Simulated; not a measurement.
Run report: TaH₄Cl₂O₃F, molecular dynamics (part 1 of 3)

The run: molecular dynamics of TaH₄Cl₂O₃F. Method and program: RKS PBE-D4/def2-SVP.

It belongs to a series of runs on one base structure; here: dynamics from the highest image of the converged band. Figures and captions count atoms from 1; the log counts them from 0 in places.

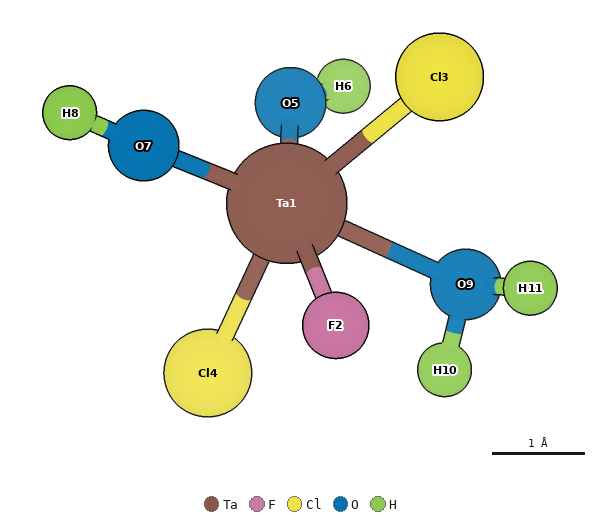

Figure 1. The starting structure (ball-and-stick view, seen at a tilt; atoms are numbered from 1 in the order of the input). Sticks mark near contacts. Bond lengths as drawn: Cl–Ta 2.39 to 2.40 Å, F–Ta 1.92 Å, H–O 0.97 to 0.98 Å and O–Ta 1.86 to 2.34 Å.

Input file:
```yaml
crystal:
  periodic: [false, false, false]
  atoms:
    - { symbol: Ta, position_ang: [-0.066844, -0.063257, -0.056731] }
    - { symbol: F, position_ang: [1.644432, -0.861667, -0.410065] }
    - { symbol: Cl, position_ang: [0.91761, 0.659287, 1.997] }
    - { symbol: Cl, position_ang: [-0.39564, -0.15803, -2.435588] }
    - { symbol: O, position_ang: [-1.413022, 1.273336, 0.100885] }
    - { symbol: H, position_ang: [-1.515315, 2.234248, 0.013457] }
    - { symbol: O, position_ang: [-1.024098, -1.558168, 0.489738] }
    - { symbol: H, position_ang: [-1.54572, -2.312733, 0.791244] }
    - { symbol: O, position_ang: [1.197432, 1.762713, -0.805645] }
    - { symbol: H, position_ang: [1.389927, 1.565666, -1.747861] }
    - { symbol: H, position_ang: [2.057341, 1.768106, -0.337135] }
basis:
  gaussian: { orbitals: def2-SVP }
hamiltonian:
  xc: pbe
  dispersion: d4
md:
  timestep: 0.5
  n_steps: 200
  ensemble: nve
  temperature: 300.0
  initial_velocities: maxwell_boltzmann
  seed: 8636
```

Machine: 4 threads of Arm Neoverse V1, 24 GiB of memory available, shared host.

Launched with:
```bash
dft run input.yaml --threads 4 --pin off --max-ram 5120MiB --backend cpu --events-out ev --progress --plain --runs-dir out
```

The program's output:
```
Engine: dft, aarch64-unknown-linux-gnu
Functional definition: PBE
  parameter kappa = 0.804
  parameter beta = 0.06672455060314922
  exchange = pbe_x(kappa = kappa, mu = beta*pi^2/3)
  correlation = pbe_c(beta = beta)
1503 factors; their error is unknown
mean field evaluation 1: about -35479.5682 eV, gradient 9.8e1 eV
mean field evaluation 2: about -35218.5643 eV, gradient 3.3e2 eV
mean field evaluation 4: about -35494.2514 eV, gradient 3.3e1 eV
mean field evaluation 8: about -35496.2560 eV, gradient 1.3e0 eV
mean field evaluation 16: about -35496.1867 eV, gradient 5.2e-3 eV
mean field -35496.18668426 eV, -1304.4608004669 hartree, gradient 5.5e-5 eV, S^2 0.000000; 0 other end points of the search recorded, 0 dependent functions left out
the calculation of the forces begins
reference -35496.18675351 eV, -1304.4608030119 hartree; 42, 42 occupied and 102, 102 virtual orbitals, 1503 factors
md step     0: t =     0.00 fs  T =   300.0 K  F+E_penalty+E_count = -35496.48408599 eV  E_kin = 0.349002 eV  conserved = -35496.13508399 eV  (33 SCF iters)
these checks for a lower state are left out or cut short: starts, cluster_reference, orbital_swaps, neighbouring_geometries, increment
1503 factors; their error is unknown
mean field -35496.17875907 eV, -1304.4605092217 hartree, gradient 1.7e-5 eV, S^2 0.000000; 0 other end points of the search recorded, 0 dependent functions left out
the calculation of the forces begins
reference -35496.17882831 eV, -1304.4605117661 hartree; 42, 42 occupied and 102, 102 virtual orbitals, 1503 factors
md step     1: t =     0.50 fs  T =   293.4 K  F+E_penalty+E_count = -35496.47612806 eV  E_kin = 0.341332 eV  conserved = -35496.13479620 eV  (31 SCF iters, 3 dispersion substeps)
[... from here on the SCF iterations and repeated set-up lines of each step are left out, up to the last step ...]
md step     2: t =     1.00 fs  T =   277.1 K  F+E_penalty+E_count = -35496.45649841 eV  E_kin = 0.322310 eV  conserved = -35496.13418831 eV  (31 SCF iters, 3 dispersion substeps)
md step     3: t =     1.50 fs  T =   258.6 K  F+E_penalty+E_count = -35496.43438053 eV  E_kin = 0.300822 eV  conserved = -35496.13355899 eV  (32 SCF iters, 3 dispersion substeps)
md step     4: t =     2.00 fs  T =   246.0 K  F+E_penalty+E_count = -35496.41934719 eV  E_kin = 0.286126 eV  conserved = -35496.13322137 eV  (32 SCF iters, 3 dispersion substeps)
md step     5: t =     2.50 fs  T =   243.5 K  F+E_penalty+E_count = -35496.41658905 eV  E_kin = 0.283265 eV  conserved = -35496.13332390 eV  (32 SCF iters, 3 dispersion substeps)
md step     6: t =     3.00 fs  T =   250.0 K  F+E_penalty+E_count = -35496.42462014 eV  E_kin = 0.290846 eV  conserved = -35496.13377443 eV  (31 SCF iters, 3 dispersion substeps)
md step     7: t =     3.50 fs  T =   259.8 K  F+E_penalty+E_count = -35496.43661228 eV  E_kin = 0.302287 eV  conserved = -35496.13432520 eV  (31 SCF iters, 3 dispersion substeps)
md step     8: t =     4.00 fs  T =   266.0 K  F+E_penalty+E_count = -35496.44413885 eV  E_kin = 0.309407 eV  conserved = -35496.13473188 eV  (32 SCF iters, 3 dispersion substeps)
md step     9: t =     4.50 fs  T =   263.2 K  F+E_penalty+E_count = -35496.44099140 eV  E_kin = 0.306142 eV  conserved = -35496.13484905 eV  (32 SCF iters, 3 dispersion substeps)
md step    10: t =     5.00 fs  T =   250.0 K  F+E_penalty+E_count = -35496.42552600 eV  E_kin = 0.290882 eV  conserved = -35496.13464351 eV  (32 SCF iters, 3 dispersion substeps)
md step    11: t =     5.50 fs  T =   229.5 K  F+E_penalty+E_count = -35496.40121658 eV  E_kin = 0.267036 eV  conserved = -35496.13418093 eV  (32 SCF iters, 3 dispersion substeps)
md step    12: t =     6.00 fs  T =   207.9 K  F+E_penalty+E_count = -35496.37553204 eV  E_kin = 0.241902 eV  conserved = -35496.13363035 eV  (31 SCF iters, 3 dispersion substeps)
md step    13: t =     6.50 fs  T =   192.5 K  F+E_penalty+E_count = -35496.35716693 eV  E_kin = 0.223926 eV  conserved = -35496.13324138 eV  (31 SCF iters, 3 dispersion substeps)
md step    14: t =     7.00 fs  T =   188.2 K  F+E_penalty+E_count = -35496.35213320 eV  E_kin = 0.218897 eV  conserved = -35496.13323659 eV  (31 SCF iters, 3 dispersion substeps)
md step    15: t =     7.50 fs  T =   194.9 K  F+E_penalty+E_count = -35496.36040732 eV  E_kin = 0.226750 eV  conserved = -35496.13365775 eV  (32 SCF iters, 3 dispersion substeps)
md step    16: t =     8.00 fs  T =   207.2 K  F+E_penalty+E_count = -35496.37538709 eV  E_kin = 0.241087 eV  conserved = -35496.13429962 eV  (31 SCF iters, 3 dispersion substeps)
md step    17: t =     8.50 fs  T =   216.8 K  F+E_penalty+E_count = -35496.38706800 eV  E_kin = 0.252253 eV  conserved = -35496.13481541 eV  (31 SCF iters, 3 dispersion substeps)
md step    18: t =     9.00 fs  T =   217.0 K  F+E_penalty+E_count = -35496.38734256 eV  E_kin = 0.252419 eV  conserved = -35496.13492316 eV  (31 SCF iters, 3 dispersion substeps)
md step    19: t =     9.50 fs  T =   206.1 K  F+E_penalty+E_count = -35496.37431965 eV  E_kin = 0.239748 eV  conserved = -35496.13457145 eV  (32 SCF iters, 3 dispersion substeps)
md step    20: t =    10.00 fs  T =   188.4 K  F+E_penalty+E_count = -35496.35314998 eV  E_kin = 0.219184 eV  conserved = -35496.13396600 eV  (33 SCF iters, 3 dispersion substeps)
md step    21: t =    10.50 fs  T =   171.5 K  F+E_penalty+E_count = -35496.33292823 eV  E_kin = 0.199482 eV  conserved = -35496.13344589 eV  (31 SCF iters, 3 dispersion substeps)
md step    22: t =    11.00 fs  T =   161.9 K  F+E_penalty+E_count = -35496.32157565 eV  E_kin = 0.188305 eV  conserved = -35496.13327082 eV  (31 SCF iters, 3 dispersion substeps)
md step    23: t =    11.50 fs  T =   162.0 K  F+E_penalty+E_count = -35496.32188184 eV  E_kin = 0.188411 eV  conserved = -35496.13347053 eV  (31 SCF iters, 3 dispersion substeps)
md step    24: t =    12.00 fs  T =   169.4 K  F+E_penalty+E_count = -35496.33094215 eV  E_kin = 0.197068 eV  conserved = -35496.13387416 eV  (32 SCF iters, 3 dispersion substeps)
md step    25: t =    12.50 fs  T =   179.1 K  F+E_penalty+E_count = -35496.34263553 eV  E_kin = 0.208370 eV  conserved = -35496.13426537 eV  (32 SCF iters, 3 dispersion substeps)
md step    26: t =    13.00 fs  T =   186.0 K  F+E_penalty+E_count = -35496.35092157 eV  E_kin = 0.216415 eV  conserved = -35496.13450663 eV  (32 SCF iters, 3 dispersion substeps)
md step    27: t =    13.50 fs  T =   187.0 K  F+E_penalty+E_count = -35496.35207686 eV  E_kin = 0.217524 eV  conserved = -35496.13455258 eV  (32 SCF iters, 3 dispersion substeps)
md step    28: t =    14.00 fs  T =   181.5 K  F+E_penalty+E_count = -35496.34552714 eV  E_kin = 0.211121 eV  conserved = -35496.13440612 eV  (31 SCF iters, 3 dispersion substeps)
md step    29: t =    14.50 fs  T =   171.7 K  F+E_penalty+E_count = -35496.33382223 eV  E_kin = 0.199723 eV  conserved = -35496.13409898 eV  (32 SCF iters, 3 dispersion substeps)
md step    30: t =    15.00 fs  T =   161.9 K  F+E_penalty+E_count = -35496.32202506 eV  E_kin = 0.188305 eV  conserved = -35496.13371963 eV  (31 SCF iters, 3 dispersion substeps)
md step    31: t =    15.50 fs  T =   157.1 K  F+E_penalty+E_count = -35496.31617304 eV  E_kin = 0.182737 eV  conserved = -35496.13343565 eV  (31 SCF iters, 3 dispersion substeps)
md step    32: t =    16.00 fs  T =   160.9 K  F+E_penalty+E_count = -35496.32062572 eV  E_kin = 0.187194 eV  conserved = -35496.13343212 eV  (31 SCF iters, 3 dispersion substeps)
md step    33: t =    16.50 fs  T =   173.2 K  F+E_penalty+E_count = -35496.33530674 eV  E_kin = 0.201536 eV  conserved = -35496.13377107 eV  (32 SCF iters, 3 dispersion substeps)
md step    34: t =    17.00 fs  T =   189.6 K  F+E_penalty+E_count = -35496.35489313 eV  E_kin = 0.220598 eV  conserved = -35496.13429496 eV  (32 SCF iters, 3 dispersion substeps)
md step    35: t =    17.50 fs  T =   203.4 K  F+E_penalty+E_count = -35496.37127705 eV  E_kin = 0.236580 eV  conserved = -35496.13469740 eV  (32 SCF iters, 3 dispersion substeps)
md step    36: t =    18.00 fs  T =   209.3 K  F+E_penalty+E_count = -35496.37818480 eV  E_kin = 0.243451 eV  conserved = -35496.13473422 eV  (31 SCF iters, 3 dispersion substeps)
md step    37: t =    18.50 fs  T =   206.7 K  F+E_penalty+E_count = -35496.37484379 eV  E_kin = 0.240441 eV  conserved = -35496.13440270 eV  (31 SCF iters, 3 dispersion substeps)
md step    38: t =    19.00 fs  T =   199.5 K  F+E_penalty+E_count = -35496.36605478 eV  E_kin = 0.232114 eV  conserved = -35496.13394037 eV  (32 SCF iters, 3 dispersion substeps)
md step    39: t =    19.50 fs  T =   193.5 K  F+E_penalty+E_count = -35496.35869826 eV  E_kin = 0.225061 eV  conserved = -35496.13363708 eV  (32 SCF iters, 3 dispersion substeps)
md step    40: t =    20.00 fs  T =   192.4 K  F+E_penalty+E_count = -35496.35741201 eV  E_kin = 0.223787 eV  conserved = -35496.13362509 eV  (31 SCF iters, 3 dispersion substeps)
md step    41: t =    20.50 fs  T =   196.6 K  F+E_penalty+E_count = -35496.36252714 eV  E_kin = 0.228701 eV  conserved = -35496.13382639 eV  (33 SCF iters, 3 dispersion substeps)
md step    42: t =    21.00 fs  T =   203.7 K  F+E_penalty+E_count = -35496.37109710 eV  E_kin = 0.237024 eV  conserved = -35496.13407323 eV  (32 SCF iters, 3 dispersion substeps)
md step    43: t =    21.50 fs  T =   210.7 K  F+E_penalty+E_count = -35496.37935140 eV  E_kin = 0.245100 eV  conserved = -35496.13425102 eV  (33 SCF iters, 3 dispersion substeps)
md step    44: t =    22.00 fs  T =   215.0 K  F+E_penalty+E_count = -35496.38449402 eV  E_kin = 0.250156 eV  conserved = -35496.13433840 eV  (33 SCF iters, 3 dispersion substeps)
md step    45: t =    22.50 fs  T =   215.6 K  F+E_penalty+E_count = -35496.38516468 eV  E_kin = 0.250808 eV  conserved = -35496.13435650 eV  (33 SCF iters, 3 dispersion substeps)
md step    46: t =    23.00 fs  T =   212.2 K  F+E_penalty+E_count = -35496.38121140 eV  E_kin = 0.246901 eV  conserved = -35496.13431074 eV  (33 SCF iters, 3 dispersion substeps)
md step    47: t =    23.50 fs  T =   205.8 K  F+E_penalty+E_count = -35496.37359660 eV  E_kin = 0.239412 eV  conserved = -35496.13418487 eV  (33 SCF iters, 3 dispersion substeps)
md step    48: t =    24.00 fs  T =   198.2 K  F+E_penalty+E_count = -35496.36453701 eV  E_kin = 0.230548 eV  conserved = -35496.13398886 eV  (33 SCF iters, 3 dispersion substeps)
md step    49: t =    24.50 fs  T =   192.0 K  F+E_penalty+E_count = -35496.35721603 eV  E_kin = 0.223410 eV  conserved = -35496.13380613 eV  (33 SCF iters, 3 dispersion substeps)
md step    50: t =    25.00 fs  T =   189.7 K  F+E_penalty+E_count = -35496.35443730 eV  E_kin = 0.220666 eV  conserved = -35496.13377165 eV  (33 SCF iters, 3 dispersion substeps)
md step    51: t =    25.50 fs  T =   191.4 K  F+E_penalty+E_count = -35496.35664111 eV  E_kin = 0.222683 eV  conserved = -35496.13395787 eV  (32 SCF iters, 3 dispersion substeps)
md step    52: t =    26.00 fs  T =   194.8 K  F+E_penalty+E_count = -35496.36093363 eV  E_kin = 0.226662 eV  conserved = -35496.13427200 eV  (32 SCF iters, 3 dispersion substeps)
md step    53: t =    26.50 fs  T =   196.0 K  F+E_penalty+E_count = -35496.36253519 eV  E_kin = 0.228038 eV  conserved = -35496.13449707 eV  (33 SCF iters, 3 dispersion substeps)
md step    54: t =    27.00 fs  T =   192.1 K  F+E_penalty+E_count = -35496.35797984 eV  E_kin = 0.223507 eV  conserved = -35496.13447276 eV  (32 SCF iters, 3 dispersion substeps)
md step    55: t =    27.50 fs  T =   183.3 K  F+E_penalty+E_count = -35496.34746386 eV  E_kin = 0.213225 eV  conserved = -35496.13423859 eV  (31 SCF iters, 3 dispersion substeps)
md step    56: t =    28.00 fs  T =   172.2 K  F+E_penalty+E_count = -35496.33430257 eV  E_kin = 0.200316 eV  conserved = -35496.13398655 eV  (32 SCF iters, 3 dispersion substeps)
md step    57: t =    28.50 fs  T =   161.9 K  F+E_penalty+E_count = -35496.32217129 eV  E_kin = 0.188297 eV  conserved = -35496.13387472 eV  (31 SCF iters, 3 dispersion substeps)
md step    58: t =    29.00 fs  T =   153.7 K  F+E_penalty+E_count = -35496.31276784 eV  E_kin = 0.178861 eV  conserved = -35496.13390726 eV  (32 SCF iters, 3 dispersion substeps)
md step    59: t =    29.50 fs  T =   147.6 K  F+E_penalty+E_count = -35496.30566062 eV  E_kin = 0.171678 eV  conserved = -35496.13398236 eV  (31 SCF iters, 3 dispersion substeps)
md step    60: t =    30.00 fs  T =   142.4 K  F+E_penalty+E_count = -35496.29971565 eV  E_kin = 0.165700 eV  conserved = -35496.13401570 eV  (31 SCF iters, 3 dispersion substeps)
md step    61: t =    30.50 fs  T =   137.8 K  F+E_penalty+E_count = -35496.29434737 eV  E_kin = 0.160343 eV  conserved = -35496.13400473 eV  (31 SCF iters, 3 dispersion substeps)
md step    62: t =    31.00 fs  T =   133.8 K  F+E_penalty+E_count = -35496.28962197 eV  E_kin = 0.155622 eV  conserved = -35496.13399997 eV  (34 SCF iters, 3 dispersion substeps)
md step    63: t =    31.50 fs  T =   130.3 K  F+E_penalty+E_count = -35496.28557045 eV  E_kin = 0.151530 eV  conserved = -35496.13404020 eV  (32 SCF iters, 3 dispersion substeps)
md step    64: t =    32.00 fs  T =   126.8 K  F+E_penalty+E_count = -35496.28164400 eV  E_kin = 0.147534 eV  conserved = -35496.13410974 eV  (31 SCF iters, 3 dispersion substeps)
md step    65: t =    32.50 fs  T =   122.7 K  F+E_penalty+E_count = -35496.27693932 eV  E_kin = 0.142791 eV  conserved = -35496.13414788 eV  (31 SCF iters, 3 dispersion substeps)
md step    66: t =    33.00 fs  T =   117.7 K  F+E_penalty+E_count = -35496.27106999 eV  E_kin = 0.136969 eV  conserved = -35496.13410134 eV  (33 SCF iters, 3 dispersion substeps)
md step    67: t =    33.50 fs  T =   112.5 K  F+E_penalty+E_count = -35496.26490308 eV  E_kin = 0.130919 eV  conserved = -35496.13398380 eV  (33 SCF iters, 3 dispersion substeps)
md step    68: t =    34.00 fs  T =   108.7 K  F+E_penalty+E_count = -35496.26030688 eV  E_kin = 0.126424 eV  conserved = -35496.13388301 eV  (32 SCF iters, 3 dispersion substeps)
md step    69: t =    34.50 fs  T =   107.4 K  F+E_penalty+E_count = -35496.25885598 eV  E_kin = 0.124971 eV  conserved = -35496.13388533 eV  (31 SCF iters, 3 dispersion substeps)
md step    70: t =    35.00 fs  T =   108.8 K  F+E_penalty+E_count = -35496.26058967 eV  E_kin = 0.126605 eV  conserved = -35496.13398474 eV  (32 SCF iters, 3 dispersion substeps)
md step    71: t =    35.50 fs  T =   111.8 K  F+E_penalty+E_count = -35496.26409339 eV  E_kin = 0.130006 eV  conserved = -35496.13408725 eV  (32 SCF iters, 3 dispersion substeps)
md step    72: t =    36.00 fs  T =   114.9 K  F+E_penalty+E_count = -35496.26782017 eV  E_kin = 0.133703 eV  conserved = -35496.13411697 eV  (32 SCF iters, 3 dispersion substeps)
md step    73: t =    36.50 fs  T =   117.8 K  F+E_penalty+E_count = -35496.27117510 eV  E_kin = 0.137082 eV  conserved = -35496.13409312 eV  (32 SCF iters, 3 dispersion substeps)
md step    74: t =    37.00 fs  T =   120.5 K  F+E_penalty+E_count = -35496.27430632 eV  E_kin = 0.140226 eV  conserved = -35496.13408055 eV  (32 SCF iters, 3 dispersion substeps)
md step    75: t =    37.50 fs  T =   123.1 K  F+E_penalty+E_count = -35496.27724944 eV  E_kin = 0.143154 eV  conserved = -35496.13409585 eV  (31 SCF iters, 3 dispersion substeps)
md step    76: t =    38.00 fs  T =   125.2 K  F+E_penalty+E_count = -35496.27971034 eV  E_kin = 0.145617 eV  conserved = -35496.13409301 eV  (32 SCF iters, 3 dispersion substeps)
md step    77: t =    38.50 fs  T =   126.9 K  F+E_penalty+E_count = -35496.28170851 eV  E_kin = 0.147680 eV  conserved = -35496.13402864 eV  (31 SCF iters, 3 dispersion substeps)
md step    78: t =    39.00 fs  T =   129.2 K  F+E_penalty+E_count = -35496.28418981 eV  E_kin = 0.150274 eV  conserved = -35496.13391613 eV  (31 SCF iters, 3 dispersion substeps)
md step    79: t =    39.50 fs  T =   133.2 K  F+E_penalty+E_count = -35496.28882245 eV  E_kin = 0.155003 eV  conserved = -35496.13381982 eV  (32 SCF iters, 3 dispersion substeps)
md step    80: t =    40.00 fs  T =   140.3 K  F+E_penalty+E_count = -35496.29703090 eV  E_kin = 0.163220 eV  conserved = -35496.13381077 eV  (31 SCF iters, 3 dispersion substeps)
md step    81: t =    40.50 fs  T =   150.4 K  F+E_penalty+E_count = -35496.30892973 eV  E_kin = 0.175010 eV  conserved = -35496.13391935 eV  (32 SCF iters, 3 dispersion substeps)
md step    82: t =    41.00 fs  T =   162.3 K  F+E_penalty+E_count = -35496.32287868 eV  E_kin = 0.188769 eV  conserved = -35496.13410953 eV  (33 SCF iters, 3 dispersion substeps)
md step    83: t =    41.50 fs  T =   173.4 K  F+E_penalty+E_count = -35496.33603976 eV  E_kin = 0.201750 eV  conserved = -35496.13429021 eV  (32 SCF iters, 3 dispersion substeps)
md step    84: t =    42.00 fs  T =   181.7 K  F+E_penalty+E_count = -35496.34576519 eV  E_kin = 0.211404 eV  conserved = -35496.13436160 eV  (34 SCF iters, 3 dispersion substeps)
md step    85: t =    42.50 fs  T =   186.4 K  F+E_penalty+E_count = -35496.35109015 eV  E_kin = 0.216810 eV  conserved = -35496.13427989 eV  (33 SCF iters, 3 dispersion substeps)
```

Time and hardware: the PBE-D4/def2-SVP dynamics run behind this (11 atoms in its input) took 8.2 min on 4 threads of Arm Neoverse V1. The machine was shared with other jobs. The program was a development build.
